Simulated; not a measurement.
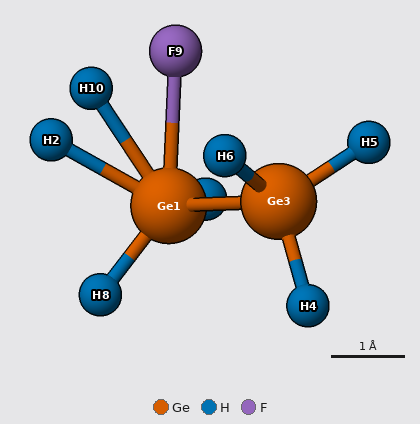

The structure as given in the input (ball-and-stick view, seen at a tilt; atoms are numbered from 1 in the order of the input). Sticks mark near contacts.

Molecular dynamics of Ge₂H₇F (part 1 of 5)

- system: Ge₂H₇F
- method: RHF/def2-mTZVP

It belongs to a series of runs on one base structure; here: dynamics from the highest image of the converged band. Figures and captions count atoms from 1; the log counts them from 0 in places.

What the program printed:
```
Engine: dft, aarch64-unknown-linux-gnu
Functional definition: HF
  exchange = exact_x
  correlation = 0
1136 factors; integrals over basis functions are off by at most 6.4e-4 eV
mean field evaluation 1: about -115759.0755 eV, gradient 3.4e1 eV
mean field evaluation 2: about -115759.1094 eV, gradient 3.4e1 eV
mean field evaluation 4: about -115761.7388 eV, gradient 2.6e0 eV
mean field evaluation 8: about -115761.7806 eV, gradient 2.5e-1 eV
mean field -115761.78069888 eV, -4254.1669745307 hartree, gradient 4.8e-5 eV, S^2 0.000000; 0 other end points of the search recorded, 0 dependent functions left out
the calculation of the forces begins
reference -115761.78069888 eV, -4254.1669745307 hartree; 40, 40 occupied and 72, 72 virtual orbitals, 1136 factors
md step     0: t =     0.00 fs  T =   100.0 K  F+E_penalty+E_count = -115761.78069888 eV  E_kin = 0.103408 eV  conserved = -115761.67729088 eV  (36 SCF iters)
these checks for a lower state are left out or cut short: starts, cluster_reference, orbital_swaps, neighbouring_geometries, increment
1136 factors; integrals over basis functions are off by at most 6.4e-4 eV
mean field evaluation 16: about -115761.7794 eV, gradient 4.5e-4 eV
mean field -115761.77935180 eV, -4254.1669250264 hartree, gradient 2.7e-5 eV, S^2 0.000000; 0 other end points of the search recorded, 0 dependent functions left out
the calculation of the forces begins
reference -115761.77935180 eV, -4254.1669250264 hartree; 40, 40 occupied and 72, 72 virtual orbitals, 1136 factors
md step     1: t =     0.50 fs  T =    98.7 K  F+E_penalty+E_count = -115761.77935180 eV  E_kin = 0.102070 eV  conserved = -115761.67728163 eV  (26 SCF iters)
[... from here on the SCF iterations and repeated set-up lines of each step are left out, up to the last step ...]
md step     2: t =     1.00 fs  T =    95.0 K  F+E_penalty+E_count = -115761.77547446 eV  E_kin = 0.098225 eV  conserved = -115761.67724965 eV  (27 SCF iters)
md step     3: t =     1.50 fs  T =    89.3 K  F+E_penalty+E_count = -115761.76958602 eV  E_kin = 0.092386 eV  conserved = -115761.67719980 eV  (27 SCF iters)
md step     4: t =     2.00 fs  T =    82.5 K  F+E_penalty+E_count = -115761.76248660 eV  E_kin = 0.085347 eV  conserved = -115761.67713993 eV  (25 SCF iters)
md step     5: t =     2.50 fs  T =    75.5 K  F+E_penalty+E_count = -115761.75513374 eV  E_kin = 0.078055 eV  conserved = -115761.67707914 eV  (26 SCF iters)
md step     6: t =     3.00 fs  T =    69.1 K  F+E_penalty+E_count = -115761.74849585 eV  E_kin = 0.071469 eV  conserved = -115761.67702691 eV  (28 SCF iters)
md step     7: t =     3.50 fs  T =    64.2 K  F+E_penalty+E_count = -115761.74340490 eV  E_kin = 0.066414 eV  conserved = -115761.67699085 eV  (28 SCF iters)
md step     8: t =     4.00 fs  T =    61.4 K  F+E_penalty+E_count = -115761.74043534 eV  E_kin = 0.063459 eV  conserved = -115761.67697589 eV  (27 SCF iters)
md step     9: t =     4.50 fs  T =    60.8 K  F+E_penalty+E_count = -115761.73982681 eV  E_kin = 0.062843 eV  conserved = -115761.67698347 eV  (27 SCF iters)
md step    10: t =     5.00 fs  T =    62.3 K  F+E_penalty+E_count = -115761.74146287 eV  E_kin = 0.064451 eV  conserved = -115761.67701155 eV  (28 SCF iters)
md step    11: t =     5.50 fs  T =    65.6 K  F+E_penalty+E_count = -115761.74490653 eV  E_kin = 0.067851 eV  conserved = -115761.67705504 eV  (27 SCF iters)
md step    12: t =     6.00 fs  T =    70.0 K  F+E_penalty+E_count = -115761.74948559 eV  E_kin = 0.072379 eV  conserved = -115761.67710654 eV  (27 SCF iters)
md step    13: t =     6.50 fs  T =    74.7 K  F+E_penalty+E_count = -115761.75441592 eV  E_kin = 0.077259 eV  conserved = -115761.67715699 eV  (27 SCF iters)
md step    14: t =     7.00 fs  T =    79.1 K  F+E_penalty+E_count = -115761.75895101 eV  E_kin = 0.081754 eV  conserved = -115761.67719662 eV  (27 SCF iters)
md step    15: t =     7.50 fs  T =    82.5 K  F+E_penalty+E_count = -115761.76254546 eV  E_kin = 0.085331 eV  conserved = -115761.67721493 eV  (27 SCF iters)
md step    16: t =     8.00 fs  T =    84.9 K  F+E_penalty+E_count = -115761.76502150 eV  E_kin = 0.087819 eV  conserved = -115761.67720236 eV  (27 SCF iters)
md step    17: t =     8.50 fs  T =    86.6 K  F+E_penalty+E_count = -115761.76671274 eV  E_kin = 0.089560 eV  conserved = -115761.67715309 eV  (28 SCF iters)
md step    18: t =     9.00 fs  T =    88.5 K  F+E_penalty+E_count = -115761.76853786 eV  E_kin = 0.091468 eV  conserved = -115761.67707002 eV  (27 SCF iters)
md step    19: t =     9.50 fs  T =    91.8 K  F+E_penalty+E_count = -115761.77193266 eV  E_kin = 0.094964 eV  conserved = -115761.67696893 eV  (27 SCF iters)
md step    20: t =    10.00 fs  T =    98.4 K  F+E_penalty+E_count = -115761.77858147 eV  E_kin = 0.101703 eV  conserved = -115761.67687837 eV  (28 SCF iters)
md step    21: t =    10.50 fs  T =   109.4 K  F+E_penalty+E_count = -115761.78996461 eV  E_kin = 0.113135 eV  conserved = -115761.67682997 eV  (27 SCF iters)
md step    22: t =    11.00 fs  T =   125.7 K  F+E_penalty+E_count = -115761.80687395 eV  E_kin = 0.130032 eV  conserved = -115761.67684235 eV  (27 SCF iters)
md step    23: t =    11.50 fs  T =   147.2 K  F+E_penalty+E_count = -115761.82913940 eV  E_kin = 0.152231 eV  conserved = -115761.67690860 eV  (27 SCF iters)
md step    24: t =    12.00 fs  T =   172.9 K  F+E_penalty+E_count = -115761.85574690 eV  E_kin = 0.178749 eV  conserved = -115761.67699793 eV  (28 SCF iters)
md step    25: t =    12.50 fs  T =   201.4 K  F+E_penalty+E_count = -115761.88531443 eV  E_kin = 0.208242 eV  conserved = -115761.67707247 eV  (27 SCF iters)
md step    26: t =    13.00 fs  T =   231.7 K  F+E_penalty+E_count = -115761.91667977 eV  E_kin = 0.239574 eV  conserved = -115761.67710613 eV  (37 SCF iters)
md step    27: t =    13.50 fs  T =   263.2 K  F+E_penalty+E_count = -115761.94931203 eV  E_kin = 0.272217 eV  conserved = -115761.67709503 eV  (27 SCF iters)
md step    28: t =    14.00 fs  T =   296.2 K  F+E_penalty+E_count = -115761.98338167 eV  E_kin = 0.306325 eV  conserved = -115761.67705685 eV  (29 SCF iters)
md step    29: t =    14.50 fs  T =   331.2 K  F+E_penalty+E_count = -115762.01949586 eV  E_kin = 0.342474 eV  conserved = -115761.67702205 eV  (28 SCF iters)
md step    30: t =    15.00 fs  T =   368.6 K  F+E_penalty+E_count = -115762.05823254 eV  E_kin = 0.381211 eV  conserved = -115761.67702160 eV  (28 SCF iters)
md step    31: t =    15.50 fs  T =   408.7 K  F+E_penalty+E_count = -115762.09967015 eV  E_kin = 0.422597 eV  conserved = -115761.67707277 eV  (27 SCF iters)
md step    32: t =    16.00 fs  T =   450.6 K  F+E_penalty+E_count = -115762.14314254 eV  E_kin = 0.465978 eV  conserved = -115761.67716408 eV  (28 SCF iters)
md step    33: t =    16.50 fs  T =   493.4 K  F+E_penalty+E_count = -115762.18744087 eV  E_kin = 0.510193 eV  conserved = -115761.67724809 eV  (28 SCF iters)
md step    34: t =    17.00 fs  T =   536.0 K  F+E_penalty+E_count = -115762.23154858 eV  E_kin = 0.554292 eV  conserved = -115761.67725640 eV  (28 SCF iters)
md step    35: t =    17.50 fs  T =   578.8 K  F+E_penalty+E_count = -115762.27564385 eV  E_kin = 0.598496 eV  conserved = -115761.67714778 eV  (28 SCF iters)
md step    36: t =    18.00 fs  T =   623.4 K  F+E_penalty+E_count = -115762.32163304 eV  E_kin = 0.644667 eV  conserved = -115761.67696595 eV  (28 SCF iters)
md step    37: t =    18.50 fs  T =   672.6 K  F+E_penalty+E_count = -115762.37240558 eV  E_kin = 0.695566 eV  conserved = -115761.67683926 eV  (29 SCF iters)
md step    38: t =    19.00 fs  T =   728.2 K  F+E_penalty+E_count = -115762.42990446 eV  E_kin = 0.753024 eV  conserved = -115761.67688007 eV  (28 SCF iters)
md step    39: t =    19.50 fs  T =   789.5 K  F+E_penalty+E_count = -115762.49350274 eV  E_kin = 0.816432 eV  conserved = -115761.67707046 eV  (29 SCF iters)
md step    40: t =    20.00 fs  T =   853.9 K  F+E_penalty+E_count = -115762.56029723 eV  E_kin = 0.883024 eV  conserved = -115761.67727356 eV  (28 SCF iters)
md step    41: t =    20.50 fs  T =   918.5 K  F+E_penalty+E_count = -115762.62714667 eV  E_kin = 0.949787 eV  conserved = -115761.67735945 eV  (28 SCF iters)
md step    42: t =    21.00 fs  T =   981.9 K  F+E_penalty+E_count = -115762.69264625 eV  E_kin = 1.015345 eV  conserved = -115761.67730169 eV  (28 SCF iters)
md step    43: t =    21.50 fs  T =  1044.8 K  F+E_penalty+E_count = -115762.75759114 eV  E_kin = 1.080423 eV  conserved = -115761.67716825 eV  (28 SCF iters)
md step    44: t =    22.00 fs  T =  1109.1 K  F+E_penalty+E_count = -115762.82397896 eV  E_kin = 1.146922 eV  conserved = -115761.67705699 eV  (28 SCF iters)
md step    45: t =    22.50 fs  T =  1176.4 K  F+E_penalty+E_count = -115762.89349929 eV  E_kin = 1.216461 eV  conserved = -115761.67703858 eV  (28 SCF iters)
md step    46: t =    23.00 fs  T =  1246.8 K  F+E_penalty+E_count = -115762.96641666 eV  E_kin = 1.289289 eV  conserved = -115761.67712764 eV  (27 SCF iters)
md step    47: t =    23.50 fs  T =  1319.1 K  F+E_penalty+E_count = -115763.04134260 eV  E_kin = 1.364067 eV  conserved = -115761.67727552 eV  (27 SCF iters)
md step    48: t =    24.00 fs  T =  1391.2 K  F+E_penalty+E_count = -115763.11601823 eV  E_kin = 1.438633 eV  conserved = -115761.67738524 eV  (28 SCF iters)
md step    49: t =    24.50 fs  T =  1461.7 K  F+E_penalty+E_count = -115763.18883005 eV  E_kin = 1.511468 eV  conserved = -115761.67736156 eV  (28 SCF iters)
md step    50: t =    25.00 fs  T =  1530.9 K  F+E_penalty+E_count = -115763.26023035 eV  E_kin = 1.583038 eV  conserved = -115761.67719251 eV  (27 SCF iters)
md step    51: t =    25.50 fs  T =  1601.3 K  F+E_penalty+E_count = -115763.33283625 eV  E_kin = 1.655838 eV  conserved = -115761.67699870 eV  (28 SCF iters)
md step    52: t =    26.00 fs  T =  1675.5 K  F+E_penalty+E_count = -115763.40957959 eV  E_kin = 1.732624 eV  conserved = -115761.67695577 eV  (28 SCF iters)
md step    53: t =    26.50 fs  T =  1754.2 K  F+E_penalty+E_count = -115763.49111278 eV  E_kin = 1.813985 eV  conserved = -115761.67712814 eV  (36 SCF iters)
md step    54: t =    27.00 fs  T =  1834.9 K  F+E_penalty+E_count = -115763.57488169 eV  E_kin = 1.897483 eV  conserved = -115761.67739860 eV  (28 SCF iters)
md step    55: t =    27.50 fs  T =  1914.0 K  F+E_penalty+E_count = -115763.65684024 eV  E_kin = 1.979251 eV  conserved = -115761.67758961 eV  (28 SCF iters)
md step    56: t =    28.00 fs  T =  1988.7 K  F+E_penalty+E_count = -115763.73409927 eV  E_kin = 2.056480 eV  conserved = -115761.67761941 eV  (28 SCF iters)
md step    57: t =    28.50 fs  T =  2058.5 K  F+E_penalty+E_count = -115763.80622356 eV  E_kin = 2.128689 eV  conserved = -115761.67753481 eV  (27 SCF iters)
md step    58: t =    29.00 fs  T =  2124.7 K  F+E_penalty+E_count = -115763.87458770 eV  E_kin = 2.197145 eV  conserved = -115761.67744261 eV  (28 SCF iters)
md step    59: t =    29.50 fs  T =  2188.7 K  F+E_penalty+E_count = -115763.94074762 eV  E_kin = 2.263314 eV  conserved = -115761.67743324 eV  (27 SCF iters)
md step    60: t =    30.00 fs  T =  2250.8 K  F+E_penalty+E_count = -115764.00500872 eV  E_kin = 2.327467 eV  conserved = -115761.67754129 eV  (27 SCF iters)
md step    61: t =    30.50 fs  T =  2309.4 K  F+E_penalty+E_count = -115764.06586784 eV  E_kin = 2.388135 eV  conserved = -115761.67773282 eV  (29 SCF iters)
md step    62: t =    31.00 fs  T =  2362.1 K  F+E_penalty+E_count = -115764.12053247 eV  E_kin = 2.442610 eV  conserved = -115761.67792236 eV  (29 SCF iters)
md step    63: t =    31.50 fs  T =  2406.3 K  F+E_penalty+E_count = -115764.16630727 eV  E_kin = 2.488304 eV  conserved = -115761.67800331 eV  (28 SCF iters)
md step    64: t =    32.00 fs  T =  2441.1 K  F+E_penalty+E_count = -115764.20221528 eV  E_kin = 2.524294 eV  conserved = -115761.67792119 eV  (28 SCF iters)
md step    65: t =    32.50 fs  T =  2467.9 K  F+E_penalty+E_count = -115764.22971706 eV  E_kin = 2.551961 eV  conserved = -115761.67775593 eV  (28 SCF iters)
md step    66: t =    33.00 fs  T =  2489.0 K  F+E_penalty+E_count = -115764.25151515 eV  E_kin = 2.573839 eV  conserved = -115761.67767636 eV  (28 SCF iters)
md step    67: t =    33.50 fs  T =  2505.8 K  F+E_penalty+E_count = -115764.26899839 eV  E_kin = 2.591194 eV  conserved = -115761.67780393 eV  (28 SCF iters)
md step    68: t =    34.00 fs  T =  2516.6 K  F+E_penalty+E_count = -115764.28046437 eV  E_kin = 2.602380 eV  conserved = -115761.67808460 eV  (28 SCF iters)
md step    69: t =    34.50 fs  T =  2517.8 K  F+E_penalty+E_count = -115764.28190738 eV  E_kin = 2.603563 eV  conserved = -115761.67834483 eV  (28 SCF iters)
md step    70: t =    35.00 fs  T =  2505.7 K  F+E_penalty+E_count = -115764.26958032 eV  E_kin = 2.591125 eV  conserved = -115761.67845565 eV  (28 SCF iters)
md step    71: t =    35.50 fs  T =  2479.1 K  F+E_penalty+E_count = -115764.24198197 eV  E_kin = 2.563568 eV  conserved = -115761.67841431 eV  (32 SCF iters)
md step    72: t =    36.00 fs  T =  2438.6 K  F+E_penalty+E_count = -115764.20000798 eV  E_kin = 2.521672 eV  conserved = -115761.67833554 eV  (28 SCF iters)
md step    73: t =    36.50 fs  T =  2386.0 K  F+E_penalty+E_count = -115764.14557455 eV  E_kin = 2.467324 eV  conserved = -115761.67825054 eV  (28 SCF iters)
md step    74: t =    37.00 fs  T =  2322.9 K  F+E_penalty+E_count = -115764.08038739 eV  E_kin = 2.402116 eV  conserved = -115761.67827146 eV  (26 SCF iters)
md step    75: t =    37.50 fs  T =  2249.9 K  F+E_penalty+E_count = -115764.00489412 eV  E_kin = 2.326573 eV  conserved = -115761.67832113 eV  (27 SCF iters)
md step    76: t =    38.00 fs  T =  2166.5 K  F+E_penalty+E_count = -115763.91869746 eV  E_kin = 2.240336 eV  conserved = -115761.67836177 eV  (32 SCF iters)
md step    77: t =    38.50 fs  T =  2072.6 K  F+E_penalty+E_count = -115763.82154756 eV  E_kin = 2.143259 eV  conserved = -115761.67828850 eV  (32 SCF iters)
md step    78: t =    39.00 fs  T =  1969.8 K  F+E_penalty+E_count = -115763.71499389 eV  E_kin = 2.036973 eV  conserved = -115761.67802084 eV  (32 SCF iters)
md step    79: t =    39.50 fs  T =  1862.5 K  F+E_penalty+E_count = -115763.60356067 eV  E_kin = 1.925980 eV  conserved = -115761.67758052 eV  (35 SCF iters)
md step    80: t =    40.00 fs  T =  1757.3 K  F+E_penalty+E_count = -115763.49434545 eV  E_kin = 1.817209 eV  conserved = -115761.67713627 eV  (25 SCF iters)
md step    81: t =    40.50 fs  T =  1661.2 K  F+E_penalty+E_count = -115763.39462866 eV  E_kin = 1.717818 eV  conserved = -115761.67681048 eV  (25 SCF iters)
md step    82: t =    41.00 fs  T =  1578.9 K  F+E_penalty+E_count = -115763.30942041 eV  E_kin = 1.632714 eV  conserved = -115761.67670638 eV  (25 SCF iters)
md step    83: t =    41.50 fs  T =  1512.3 K  F+E_penalty+E_count = -115763.24051475 eV  E_kin = 1.563866 eV  conserved = -115761.67664844 eV  (25 SCF iters)
md step    84: t =    42.00 fs  T =  1462.0 K  F+E_penalty+E_count = -115763.18840353 eV  E_kin = 1.511821 eV  conserved = -115761.67658234 eV  (25 SCF iters)
md step    85: t =    42.50 fs  T =  1429.0 K  F+E_penalty+E_count = -115763.15411418 eV  E_kin = 1.477688 eV  conserved = -115761.67642571 eV  (25 SCF iters)
md step    86: t =    43.00 fs  T =  1415.5 K  F+E_penalty+E_count = -115763.14003527 eV  E_kin = 1.463786 eV  conserved = -115761.67624945 eV  (24 SCF iters)
md step    87: t =    43.50 fs  T =  1424.2 K  F+E_penalty+E_count = -115763.14885604 eV  E_kin = 1.472696 eV  conserved = -115761.67616036 eV  (24 SCF iters)
md step    88: t =    44.00 fs  T =  1456.1 K  F+E_penalty+E_count = -115763.18192592 eV  E_kin = 1.505692 eV  conserved = -115761.67623418 eV  (24 SCF iters)
md step    89: t =    44.50 fs  T =  1510.1 K  F+E_penalty+E_count = -115763.23805301 eV  E_kin = 1.561570 eV  conserved = -115761.67648336 eV  (24 SCF iters)
md step    90: t =    45.00 fs  T =  1582.5 K  F+E_penalty+E_count = -115763.31329606 eV  E_kin = 1.636444 eV  conserved = -115761.67685170 eV  (24 SCF iters)
md step    91: t =    45.50 fs  T =  1667.8 K  F+E_penalty+E_count = -115763.40189978 eV  E_kin = 1.724627 eV  conserved = -115761.67727251 eV  (25 SCF iters)
md step    92: t =    46.00 fs  T =  1760.3 K  F+E_penalty+E_count = -115763.49789786 eV  E_kin = 1.820319 eV  conserved = -115761.67757843 eV  (24 SCF iters)
md step    93: t =    46.50 fs  T =  1856.1 K  F+E_penalty+E_count = -115763.59704530 eV  E_kin = 1.919396 eV  conserved = -115761.67764966 eV  (25 SCF iters)
md step    94: t =    47.00 fs  T =  1953.6 K  F+E_penalty+E_count = -115763.69777825 eV  E_kin = 2.020156 eV  conserved = -115761.67762176 eV  (25 SCF iters)
md step    95: t =    47.50 fs  T =  2052.3 K  F+E_penalty+E_count = -115763.79992948 eV  E_kin = 2.122258 eV  conserved = -115761.67767184 eV  (25 SCF iters)
md step    96: t =    48.00 fs  T =  2151.2 K  F+E_penalty+E_count = -115763.90235122 eV  E_kin = 2.224467 eV  conserved = -115761.67788389 eV  (25 SCF iters)
md step    97: t =    48.50 fs  T =  2246.7 K  F+E_penalty+E_count = -115764.00147327 eV  E_kin = 2.323280 eV  conserved = -115761.67819291 eV  (25 SCF iters)
md step    98: t =    49.00 fs  T =  2334.3 K  F+E_penalty+E_count = -115764.09223707 eV  E_kin = 2.413802 eV  conserved = -115761.67843464 eV  (25 SCF iters)
md step    99: t =    49.50 fs  T =  2409.9 K  F+E_penalty+E_count = -115764.17053889 eV  E_kin = 2.492038 eV  conserved = -115761.67850116 eV  (32 SCF iters)
md step   100: t =    50.00 fs  T =  2472.2 K  F+E_penalty+E_count = -115764.23490722 eV  E_kin = 2.556498 eV  conserved = -115761.67840893 eV  (32 SCF iters)
md step   101: t =    50.50 fs  T =  2522.1 K  F+E_penalty+E_count = -115764.28625977 eV  E_kin = 2.608068 eV  conserved = -115761.67819225 eV  (26 SCF iters)
md step   102: t =    51.00 fs  T =  2561.3 K  F+E_penalty+E_count = -115764.32670063 eV  E_kin = 2.648623 eV  conserved = -115761.67807740 eV  (26 SCF iters)
md step   103: t =    51.50 fs  T =  2591.2 K  F+E_penalty+E_count = -115764.35758138 eV  E_kin = 2.679526 eV  conserved = -115761.67805555 eV  (26 SCF iters)
md step   104: t =    52.00 fs  T =  2611.8 K  F+E_penalty+E_count = -115764.37888967 eV  E_kin = 2.700771 eV  conserved = -115761.67811880 eV  (26 SCF iters)
md step   105: t =    52.50 fs  T =  2621.8 K  F+E_penalty+E_count = -115764.38931765 eV  E_kin = 2.711117 eV  conserved = -115761.67820020 eV  (27 SCF iters)
md step   106: t =    53.00 fs  T =  2619.9 K  F+E_penalty+E_count = -115764.38733838 eV  E_kin = 2.709140 eV  conserved = -115761.67819829 eV  (27 SCF iters)
md step   107: t =    53.50 fs  T =  2605.9 K  F+E_penalty+E_count = -115764.37278075 eV  E_kin = 2.694744 eV  conserved = -115761.67803700 eV  (37 SCF iters)
md step   108: t =    54.00 fs  T =  2582.2 K  F+E_penalty+E_count = -115764.34794943 eV  E_kin = 2.670208 eV  conserved = -115761.67774137 eV  (26 SCF iters)
md step   109: t =    54.50 fs  T =  2552.7 K  F+E_penalty+E_count = -115764.31716940 eV  E_kin = 2.639712 eV  conserved = -115761.67745747 eV  (27 SCF iters)
md step   110: t =    55.00 fs  T =  2521.3 K  F+E_penalty+E_count = -115764.28456512 eV  E_kin = 2.607218 eV  conserved = -115761.67734681 eV  (27 SCF iters)
md step   111: t =    55.50 fs  T =  2489.4 K  F+E_penalty+E_count = -115764.25168312 eV  E_kin = 2.574251 eV  conserved = -115761.67743174 eV  (27 SCF iters)
md step   112: t =    56.00 fs  T =  2455.9 K  F+E_penalty+E_count = -115764.21715957 eV  E_kin = 2.539583 eV  conserved = -115761.67757634 eV  (27 SCF iters)
md step   113: t =    56.50 fs  T =  2418.7 K  F+E_penalty+E_count = -115764.17870769 eV  E_kin = 2.501081 eV  conserved = -115761.67762641 eV  (27 SCF iters)
md step   114: t =    57.00 fs  T =  2376.9 K  F+E_penalty+E_count = -115764.13544009 eV  E_kin = 2.457905 eV  conserved = -115761.67753526 eV  (27 SCF iters)
md step   115: t =    57.50 fs  T =  2331.8 K  F+E_penalty+E_count = -115764.08863889 eV  E_kin = 2.411272 eV  conserved = -115761.67736712 eV  (28 SCF iters)
md step   116: t =    58.00 fs  T =  2285.7 K  F+E_penalty+E_count = -115764.04083187 eV  E_kin = 2.363608 eV  conserved = -115761.67722365 eV  (28 SCF iters)
md step   117: t =    58.50 fs  T =  2240.7 K  F+E_penalty+E_count = -115763.99422170 eV  E_kin = 2.317042 eV  conserved = -115761.67717959 eV  (29 SCF iters)
md step   118: t =    59.00 fs  T =  2197.4 K  F+E_penalty+E_count = -115763.94949429 eV  E_kin = 2.272242 eV  conserved = -115761.67725189 eV  (28 SCF iters)
md step   119: t =    59.50 fs  T =  2154.7 K  F+E_penalty+E_count = -115763.90553788 eV  E_kin = 2.228143 eV  conserved = -115761.67739450 eV  (29 SCF iters)
```

The run behind this (10 atoms in its input) took 6.9 min on 2 threads of Arm Neoverse V1, with a peak memory of 0.26 GiB. The command was `dft run input.yaml --threads 2 --pin off --max-ram 3072MiB --backend cpu --events-out ev --progress --plain --runs-dir out`. The host was shared, and the program was a development build.
